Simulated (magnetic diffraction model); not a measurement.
# Magnetic Bragg lines of InGaFeS₄

A calculated neutron powder pattern of InGaFeS₄, trigonal, space group R3m (No. 160), a = 4.134 Å and c = 29.641 Å, at a wavelength of 1.8 Å. The crystal is hypothetical, and its magnetic structure is assumed: ferromagnetic order, moments of 3.82 μ_B on Fe along a; form factor of Fe²⁺. Intensities are relative to the strongest nuclear line (100).

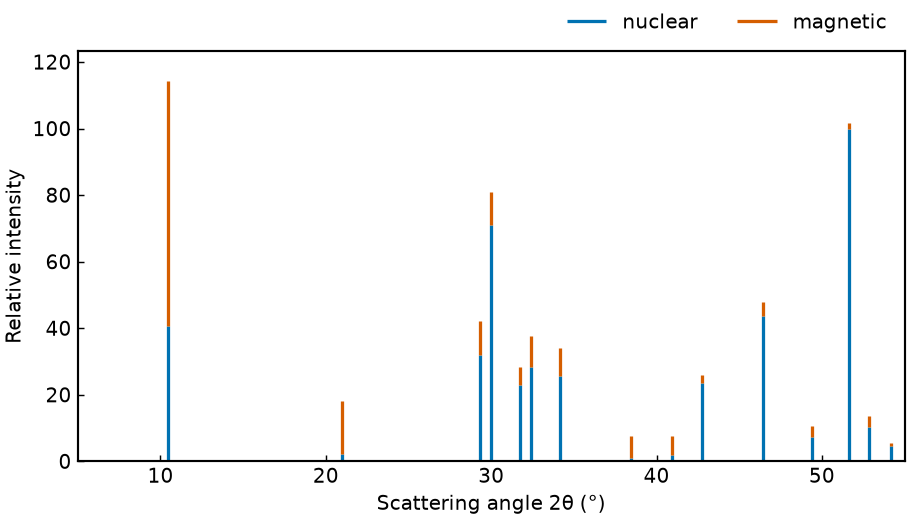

The magnetic cell is the crystal's own, so magnetic lines stand where its lattice allows nuclear ones. The magnetic part is strongest on 0 0 3 at 10.5°, where it makes up 64 % of the line. Past 35° no magnetic part reaches 10 % of the strongest one here. Two things weaken it with growing angle: the geometric (Lorentz) factor of a powder pattern, and the form factor of the magnetic electrons.
